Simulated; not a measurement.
**Ti2Ge6Mo: further runs on a relaxed guess**

This session takes a relaxed cell of Ti2Ge6Mo and sets out to see whether it has a gap, which orbitals make up the states near it and how charge is shared, tighten the relaxation, compute its phonons and repeat the electronic structure at other levels of theory.

Program: an electronic-structure code. Level of theory: DFT PBE, scalar-relativistic, plane waves, PAW, unless a step names another level. These are calculated values, not measurements.

1 further run of the same task is left out (set aside as unsound or not needed).

### 1 The system as given

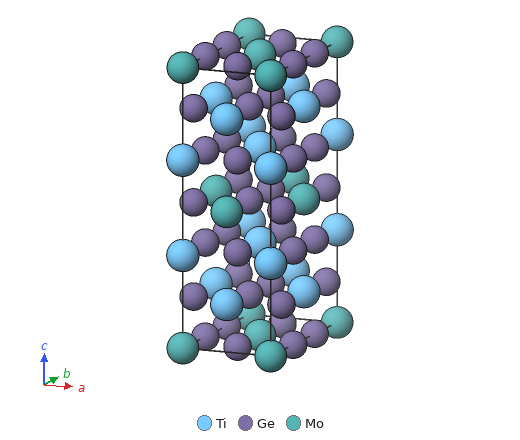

The starting structure, seen slightly off an axis (titanium blue, germanium purple, molybdenum teal). Atoms on the faces are drawn again on the opposite ones. The cell drawn here is the conventional one.

As a file:

```
Ti Ge Mo
1.0
     0.00000    4.24238    7.14226
     2.37172    0.00000    7.14226
     2.37172    4.24238    0.00000
Ti Ge Mo
2 6 1
Direct
  0.66969 0.66969 0.33031
  0.33031 0.33031 0.66969
  0.00189 0.32648 0.67352
  0.33787 0.66212 0.33787
  0.67352 0.99811 0.00189
  0.32648 0.00189 0.99811
  0.66212 0.33787 0.66213
  0.99811 0.67352 0.32648
  0.00000 0.00000 0.00000
```

The cell was relaxed beforehand at this level, from a generated guess; it is a trial structure. At a tolerance of 0.05 Å it has space group Fmmm (No. 69); it has 15.97 Å³/atom, an uncorrected energy of -0.25 eV/atom over the elements.

### 2 Static run: bands, density of states and charges

input.yaml

```yaml
crystal:
  lattice:
    - [0.0, 4.2423831, 7.1422552]
    - [2.3717241, 0.0, 7.1422552]
    - [2.3717241, 4.2423831, 0.0]
  atoms:
    - { symbol: Ti, position: [0.669691, 0.669691, 0.330309] }
    - { symbol: Ti, position: [0.330309, 0.330309, 0.669691] }
    - { symbol: Ge, position: [0.001888, 0.32648, 0.67352] }
    - { symbol: Ge, position: [0.337875, 0.662125, 0.337875] }
    - { symbol: Ge, position: [0.67352, 0.998112, 0.001888] }
    - { symbol: Ge, position: [0.32648, 0.001888, 0.998112] }
    - { symbol: Ge, position: [0.662125, 0.337875, 0.662125] }
    - { symbol: Ge, position: [0.998112, 0.67352, 0.32648] }
    - { symbol: Mo, position: [0.0, 0.0, 0.0] }
basis:
  ecutwfc: 420
kpoints:
  mp_grid: { grid: [10, 10, 10] }
  band_path:
    path:
      - [[0.0, 0.0, 0.0], [0.5, 0.0, 0.5], [1.0, 0.5, 0.5], [0.5, 0.5, 0.0], [0.0, 0.0, 0.0], [0.0, 0.35570305, 0.35570305]]
      - [[1.0, 0.64429695, 0.64429695], [1.0, 0.5, 0.5]]
      - [[0.5, 0.0, 0.5], [0.5, 0.19943198, 0.69943198]]
      - [[0.5, 0.80056802, 0.30056802], [0.5, 0.5, 0.0]]
    npoints: 14
hamiltonian:
  xc: pbe
scf:
  occupations: { method: gaussian, width: 0.1 }
  n_extra_bands: 22
output:
  forces: true
  stress: true
  eigenvalues: true
  populations: true
  dos: { projected: true, de: 0.02, nscf_kmesh: { grid: [12, 12, 12] } }
  bader: true
  write_density: true
  write_potential: true
  elf: true
  volumetric_format: npy
```

On the command line:

```console
dft run input.yaml --threads 4 --pin off --max-ram 8192MiB --backend cpu --events-out ev --progress --plain --runs-dir out
```

The log of the run:

```text
Warning: RAYON_NUM_THREADS=4 ignored (pool sized by the plan → 4); use --threads N
scf.n_extra_bands = 22 over 61 filled bands (N_el = 122.0): the run solves 83 bands
Engine: dft, aarch64-unknown-linux-gnu
Pseudopotentials: kind: paw
Pseudopotential: Ti, paw, valence charge 12, recommended cutoff 420 eV (normal), Ti.paw
Pseudopotential: Ge, paw, valence charge 14, recommended cutoff 420 eV (normal), Ge.paw
Pseudopotential: Mo, paw, valence charge 14, recommended cutoff 420 eV (normal), Mo.paw
Functional definition: PBE
  parameter kappa = 0.804
  parameter beta = 0.06672455060314922
  exchange = pbe_x(kappa = kappa, mu = beta*pi^2/3)
  correlation = pbe_c(beta = beta)
Crystal: 9 atoms, lattice volume = 143.727 Å³
Basis set: ecut = 420 eV, 2779 PW (Γ), exchange–correlation on 120×108×72 points (8 copies of the dense FFT grid, shifted against one another)
Bands: 83, of which v1, the nominal top of the filled ones, is band 61 counted from 1 (60 counted from 0)
Symmetry: 8 space group operations
Space group: Fmmm (ITA 69), of the structure as read, at distance tolerance 5.2e-5 Å
k-points: 171 of 1000
Non-local potential: Ti, projectors of the file, l = 0: 3, l = 1: 2, l = 2: 3, l = 3: 1
Non-local potential: Ge, projectors of the file, l = 0: 2, l = 1: 2, l = 2: 3, l = 3: 1
Non-local potential: Mo, projectors of the file, l = 0: 3, l = 1: 2, l = 2: 2, l = 3: 1
PAW form: soft (Blöchl's): semilocal exchange-correlation on the pseudo side does not see the compensation charge
PAW one-centre angular grid: Ti, 590 points (default); XC on 64 Gauss nodes
PAW one-centre angular grid: Ge, 590 points (default); XC on 64 Gauss nodes
PAW one-centre angular grid: Mo, 590 points (default); XC on 64 Gauss nodes
Initial density: superposition of atomic densities (neutral atoms: chi_scale 0, normalization atom), corrected by the library's trained network
Initial wavefunctions: pseudopotential atomic-orbital guess
Functional: x = pbe(κ = 0.804, μ = 0.2195149727645171), c = pbe(β = 0.06672455060314922)
SCF iter   1: F=—  HF=-35727.480372 eV  |F-HF|=—  |Δ(HF+E_count)|=         —  Δρ=5.44e-3  dr2=3.28e-2  ethr=1.77e-3  ⟨swp⟩=4.9  Hψ=45477  notcnv=0  defer=860
preconditioner: auto → Kerker (q_TF=auto, 2.655 Å⁻¹)  [metal: Δε(μ)=0.002 eV  Ē_g=20.428 eV  σ=0.100 eV  W_gap=0.01  n_scr=42 (ndim 8)  ℏωp=30.7 eV  f_vac=0.000  D(μ)=4.40/eV (n_scr^D=30)]
SCF iter   2: F=—  HF=-35727.478862 eV  |F-HF|=—  |Δ(HF+E_count)|=   1.51e-3  Δρ=3.12e-3  dr2=1.27e-2  ethr=2.69e-5  ⟨swp⟩=2.0  Hψ=18073  notcnv=0  defer=1015
SCF iter   3: F=—  HF=-35727.476856 eV  |F-HF|=—  |Δ(HF+E_count)|=   2.01e-3  Δρ=4.72e-4  dr2=4.62e-4  ethr=1.04e-5  ⟨swp⟩=2.0  Hψ=14588  notcnv=0  defer=1015
SCF iter   4: F=—  HF=-35727.476750 eV  |F-HF|=—  |Δ(HF+E_count)|=   1.05e-4  Δρ=2.03e-4  dr2=5.88e-5  ethr=3.78e-7  ⟨swp⟩=2.0  Hψ=18676  notcnv=0  defer=1015
SCF iter   5: F=—  HF=-35727.476754 eV  |F-HF|=—  |Δ(HF+E_count)|=   3.29e-6  Δρ=7.63e-5  dr2=7.92e-6  ethr=4.82e-8  ⟨swp⟩=2.0  Hψ=19983  notcnv=0  defer=1015
SCF iter   6: F=—  HF=-35727.476753 eV  |F-HF|=—  |Δ(HF+E_count)|=   4.19e-7  Δρ=1.37e-5  dr2=2.38e-7  ethr=6.49e-9  ⟨swp⟩=2.0  Hψ=14153  notcnv=0  defer=1015
SCF iter   7: F=-35727.476753 eV  HF=-35727.476753 eV  |F-HF|=2.90e-9  |Δ(HF+E_count)|=   4.43e-8  Δρ=2.83e-6  dr2=9.67e-9  ethr=8.20e-11  ⟨swp⟩=11.4  Hψ=88176  notcnv=0
SCF 1 converged in 7 iterations: F = -35727.476753 eV  dr2 = 9.67e-9
NSCF: frozen V_eff on 116 k-points
NSCF: frozen V_eff on 280 k-points
SCF converged after 7 iterations
Free energy (F): -35727.476753 eV
Harris-Foulkes:  -35727.476753 eV  (|F-HF|=2.90e-9)
Internal energy: -35727.454389 eV  (E = F + TS)
E sigma→0 (E₀):  -35727.465571 eV
Entropy (-TS):   -0.022364 eV (-2.485 meV/atom)
Fermi energy:    14.145924 eV
--- Per-component energies (eV) ---
  E_band       = -821.004239
  E_kinetic    = 1659.845198
  E_local      = -14371.103569  (includes V_loc(G=0)·N_el)
  E_nonlocal   = 2667.447360
  E_hartree    = 6223.655885
  E_xc         = -837.279586
  E_vxc        = -868.141598  (∫ρ·V_xc dr)
  E_paw        = -17412.471536  (= ΣΔE_a)
  E_vpaw       = -2356.364777  (= ΣTr[D̂ρ^β])
  E_aug_tail   = 0.002257  (compensation charges beyond the density's cutoff)
  E_ewald      = -13657.550398
  E_smearing   = -0.022364  (= −TS)
  E_closure    = 0.000000  (closes the sum)
  Σ components = -35727.476753   (vs F -35727.476753, Δ=0.00e0)
--- Forces (eV/Å), atoms counted from 1 ---
  atom   1  Ti     0.00000000     0.00000000     0.00072666
  atom   2  Ti     0.00000000     0.00000000    -0.00072666
  atom   3  Ge     0.00000000    -0.00096526     0.00050768
  atom   4  Ge     0.00000000    -0.00074208     0.00000000
  atom   5  Ge     0.00000000    -0.00096526    -0.00050768
  atom   6  Ge     0.00000000     0.00096526     0.00050768
  atom   7  Ge     0.00000000     0.00074208     0.00000000
  atom   8  Ge     0.00000000     0.00096526    -0.00050768
  atom   9  Mo     0.00000000     0.00000000     0.00000000
  max |Σ_I F_I| component: 5.20e-18 eV/Å
--- Stress (GPa, compression-positive) ---
       -0.009353       0.000000       0.000000
        0.000000      -0.002997       0.000000
        0.000000       0.000000      -0.010031
  P = ⅓ Tr σ = -0.0075 GPa (-0.075 kbar)
--- Band table (eV; the first three rows and the last of 171) ---
  k-point 0: bands = ["-46.3698", "-42.3730", "-42.3640", "-20.5184", "-20.5038", "-20.4304", "-18.7142", "-18.7025", "-18.6757", "-18.6478", "-18.6255", "-18.5945", "-10.0661", "-10.0578", "-10.0336", "-10.0282", "-10.0223", "-10.0068", "-9.9971", "-9.9803", "-9.9784", "-9.9756", "-9.9124", "-9.8899", "-9.8877", "-9.8780", "-9.8760", "-9.8684", "-9.8652", "-9.8646", "-9.8591", "-9.8395", "-9.8345", "-9.8308", "-9.8305", "-9.8246", "-9.8213", "-9.8198", "-9.8148", "-9.8080", "-9.7923", "-9.7876", "1.6553", "4.3295", "4.3563", "8.6341", "8.6574", "9.4036", "9.6887", "9.7567", "9.7694", "10.1187", "10.4306", "12.5114", "12.6057", "12.6585", "12.9391", "13.1833", "13.2311", "13.3110", "13.4472", "13.7314", "15.7556", "16.9806", "17.1716", "17.2244", "17.2329", "17.2593", "17.4022", "17.4539", "17.5895", "17.6424", "17.6967", "17.8076", "18.0403", "18.1578", "18.2821", "18.8320", "18.8653", "18.9217", "19.0303", "20.0408", "21.6290"]
  k-point 1: bands = ["-46.3698", "-42.3728", "-42.3642", "-20.5185", "-20.5042", "-20.4304", "-18.7139", "-18.7029", "-18.6755", "-18.6506", "-18.6228", "-18.5949", "-10.0652", "-10.0573", "-10.0367", "-10.0319", "-10.0226", "-10.0060", "-9.9953", "-9.9790", "-9.9785", "-9.9742", "-9.9117", "-9.8926", "-9.8880", "-9.8812", "-9.8782", "-9.8715", "-9.8688", "-9.8656", "-9.8544", "-9.8404", "-9.8357", "-9.8290", "-9.8258", "-9.8216", "-9.8195", "-9.8184", "-9.8138", "-9.8089", "-9.7927", "-9.7881", "1.7513", "4.1986", "4.6370", "7.9139", "8.1465", "8.9530", "9.6549", "10.1291", "10.2872", "10.5083", "10.9027", "12.5677", "12.5859", "12.6362", "12.9694", "13.1229", "13.1940", "13.2954", "13.3819", "13.6776", "15.5233", "16.5537", "16.6048", "16.7385", "16.9549", "17.1549", "17.2885", "17.5784", "17.6043", "17.9409", "17.9938", "18.0126", "18.1476", "18.3013", "18.3809", "18.8894", "19.3544", "19.3884", "19.5312", "20.6730", "21.5572"]
  k-point 2: bands = ["-46.3698", "-42.3721", "-42.3648", "-20.5187", "-20.5052", "-20.4304", "-18.7133", "-18.7038", "-18.6752", "-18.6565", "-18.6172", "-18.5961", "-10.0633", "-10.0560", "-10.0441", "-10.0403", "-10.0236", "-10.0037", "-9.9933", "-9.9809", "-9.9753", "-9.9683", "-9.9105", "-9.8996", "-9.8894", "-9.8887", "-9.8836", "-9.8774", "-9.8726", "-9.8667", "-9.8501", "-9.8394", "-9.8365", "-9.8253", "-9.8185", "-9.8181", "-9.8145", "-9.8129", "-9.8116", "-9.8096", "-9.7934", "-9.7895", "2.0360", "4.2129", "5.0433", "6.9116", "7.3198", "8.3868", "9.6635", "10.1447", "10.8032", "11.2952", "11.5161", "12.3507", "12.6771", "12.7357", "13.0470", "13.1270", "13.1791", "13.3423", "13.4635", "13.6477", "15.0043", "15.9148", "16.0420", "16.3605", "16.6631", "16.8784", "17.1840", "17.2765", "17.7684", "17.8179", "18.1991", "18.2865", "18.4431", "18.5464", "19.1008", "19.2845", "20.0745", "20.5466", "20.8416", "21.3156", "21.7833"]
  k-point 170: bands = ["-46.3698", "-42.3730", "-42.3640", "-20.5184", "-20.5038", "-20.4303", "-18.7139", "-18.7028", "-18.6739", "-18.6471", "-18.6274", "-18.5951", "-10.0646", "-10.0548", "-10.0337", "-10.0280", "-10.0212", "-10.0070", "-9.9963", "-9.9804", "-9.9785", "-9.9757", "-9.9091", "-9.8967", "-9.8902", "-9.8777", "-9.8752", "-9.8718", "-9.8666", "-9.8620", "-9.8560", "-9.8440", "-9.8315", "-9.8304", "-9.8284", "-9.8249", "-9.8191", "-9.8152", "-9.8146", "-9.8086", "-9.7963", "-9.7927", "2.2442", "2.5560", "5.8192", "8.4476", "9.0815", "9.3187", "9.3736", "9.6481", "9.7266", "10.3753", "11.3926", "11.6749", "12.0889", "12.6403", "12.8011", "13.3823", "13.4891", "13.4974", "13.5659", "13.7231", "14.2971", "16.0141", "16.2401", "16.6672", "16.7619", "17.3263", "17.4585", "17.5215", "17.5268", "17.8938", "17.9705", "18.0488", "18.1483", "18.1894", "18.2557", "18.6482", "20.2299", "21.1839", "21.3307", "21.4364", "21.9035"]
--- Löwdin populations: 9 sites ---
  site symbol       q [e]
     0     Ti     11.4408
     1     Ti     11.4408
     2     Ge     14.1619
     3     Ge     14.0798
     4     Ge     14.1619
     5     Ge     14.1619
     6     Ge     14.0798
     7     Ge     14.1619
     8     Mo     13.9126
  spilling = 0.003265 (of n_electrons = 122.000000)
--- Bader charges: 9 sites ---
  site symbol  charge [e]  shift [e]
     0     Ti      1.1748     0.0053
     1     Ti      1.1748     0.0053
     2     Ge     -0.4907     0.0022
     3     Ge     -0.3187     0.0009
     4     Ge     -0.4906     0.0022
     5     Ge     -0.4907     0.0022
     6     Ge     -0.3187     0.0009
     7     Ge     -0.4906     0.0022
     8     Mo      0.2504     0.0000
  estimated error of the sums over rays = 5.9e-4 e
```

Wall time 1.8 min (4 threads of Arm Neoverse V2, shared host); peak memory 2.3 GiB.

Per atom:

```csv
atom,Löwdin electrons,Bader charge (e),Bader volume (Å³)
Ti1,11.44,+1.17,11.1
Ti2,11.44,+1.17,11.1
Ge3,14.16,-0.49,17.9
Ge4,14.08,-0.32,16.9
Ge5,14.16,-0.49,17.9
Ge6,14.16,-0.49,17.9
Ge7,14.08,-0.32,16.9
Ge8,14.16,-0.49,17.9
Mo9,13.91,+0.25,16.5
```

The Löwdin counts miss 0.40 of the 122 electrons, which the atomic orbitals do not span, so they are no charges.

From bands.tsv, the levels nearest the Fermi level at the path's corners, in eV from the Fermi level:

```tsv
point	band 58	band 59	band 60	band 61	band 62	band 63	band 64	band 65
Γ	-0.96	-0.92	-0.83	-0.70	-0.41	1.61	2.83	3.03
Y	-0.42	-0.42	-0.21	0.26	0.31	0.74	0.88	1.50
T	-0.09	-0.01	0.13	0.58	0.71	0.79	0.96	1.17
Z	-0.76	-0.66	-0.65	-0.58	-0.42	0.15	1.87	2.09
Γ	-0.96	-0.92	-0.83	-0.70	-0.41	1.61	2.83	3.03
Σ0	-0.57	-0.52	-0.48	-0.19	1.13	1.19	1.59	1.68
U0	-0.57	-0.52	-0.48	-0.19	1.13	1.19	1.59	1.68
T	-0.09	-0.01	0.13	0.58	0.71	0.79	0.96	1.17
Y	-0.42	-0.42	-0.21	0.26	0.31	0.74	0.88	1.50
C0	-0.76	-0.47	0.19	0.30	0.49	0.55	1.17	1.82
A0	-0.76	-0.47	0.19	0.30	0.49	0.55	1.17	1.82
Z	-0.76	-0.66	-0.65	-0.58	-0.42	0.15	1.87	2.09
```

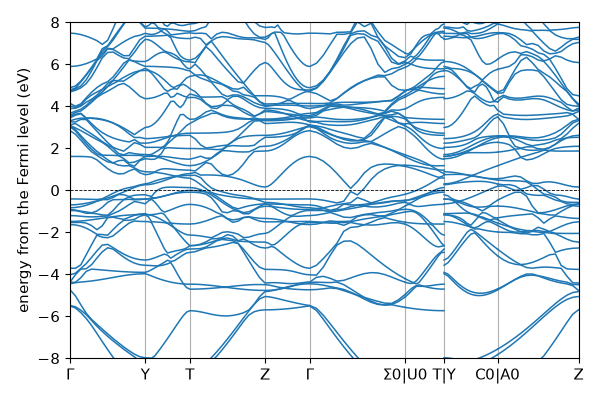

Bands along the path. Deeper bands lie below the window drawn.

Counts of states by energy window (eV from the Fermi level), total and by projection:

| from | to | total | Ti 3d | Ge 4s | Ge 4p | Mo 4d |
| --- | --- | --- | --- | --- | --- | --- |
| -8 | -7 | 2.11 | 0.14 | 1.18 | 0.59 | 0.14 |
| -7 | -6 | 1.59 | 0.12 | 0.95 | 0.38 | 0.11 |
| -6 | -5 | 0.90 | 0.06 | 0.39 | 0.33 | 0.06 |
| -5 | -4 | 3.31 | 0.20 | 0.16 | 2.40 | 0.32 |
| -4 | -3 | 3.05 | 0.30 | 0.32 | 1.93 | 0.35 |
| -3 | -2 | 3.93 | 0.44 | 0.47 | 2.07 | 0.69 |
| -2 | -1 | 7.31 | 1.23 | 0.42 | 3.13 | 2.25 |
| -1 | 0 | 8.22 | 3.40 | 0.26 | 2.97 | 1.34 |
| 0 | 1 | 3.57 | 2.02 | 0.16 | 0.73 | 0.58 |
| 1 | 2 | 4.73 | 2.30 | 0.53 | 0.84 | 0.96 |
| 2 | 3 | 7.91 | 4.43 | 0.76 | 1.48 | 1.07 |
| 3 | 4 | 6.12 | 2.18 | 0.74 | 2.06 | 0.64 |
| 4 | 5 | 6.01 | 1.31 | 0.39 | 2.97 | 0.43 |
| 5 | 6 | 4.74 | 0.69 | 0.21 | 2.58 | 0.26 |

Below -8 eV lie 92 or so more states.

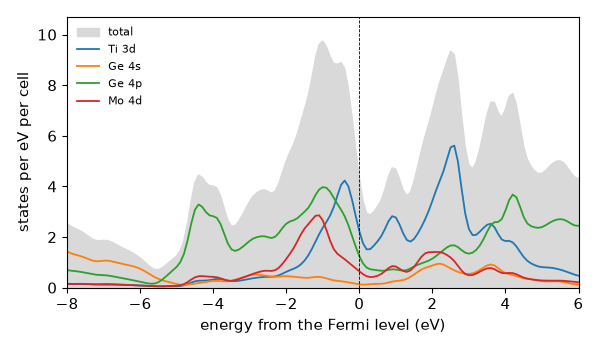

Total and projected density of states, smoothed over about 0.40 eV.

Axes a, b and c in the maps are those of this run's conventional cell (a, b, c = 4.743, 8.485, 14.285 Å).

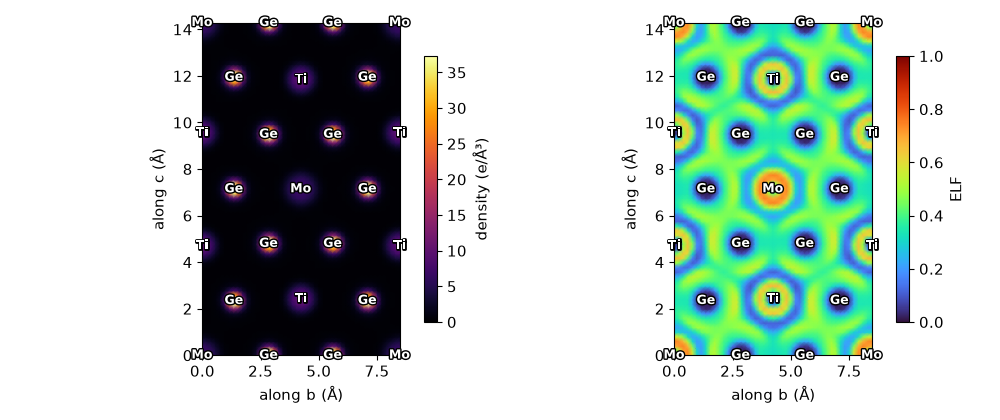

Density (left) and ELF (right) in a lattice plane of the grid's cell (edges 8.48 and 14.28 Å, at 0.000 of the third edge), which holds Ti and Ge and Mo. Only atoms in the plane are labelled; the density scale stops at 37.30 e/Å³. Both are smooth fields of the valence electrons: close to the nuclei they are not physical.

The highest ELF values outside the cores: 0.59 beside Ge, off the lines to its neighbours, 1.3 Å from Ge; 0.56 on the Ge–Ti line, 1.2 Å from Ge; 0.53 on the Ge–Mo line, 1.2 Å from Ge.

(Part 1 of 3 ends here.)
